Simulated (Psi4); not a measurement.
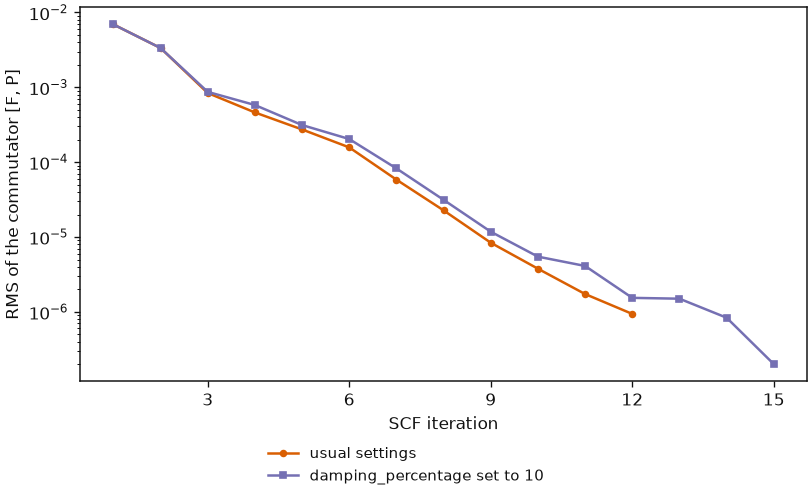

Two SCF runs that differ in one setting.
hydrazinyl radical (SMILES [NH]N), multiplicity 2; UHF TDHF, jun-cc-pV(D+d)Z in Psi4.

How did each SCF end?

Answer. “usual settings” converged in 12 iterations. “damping_percentage set to 10” converged in 15 iterations. Damping keeps part of the old density at each step, which slows an SCF that didn't need it. Both end at the same energy within 1 meV.

Two timed runs behind this (inputs of 5 atoms) took 4.2 s of wall time each, on one thread of AMD EPYC 7B13 (Zen 3). Launch command of the longer: `psi4 -n 1 calc.inp calc.out`. The hosts were shared with other jobs.
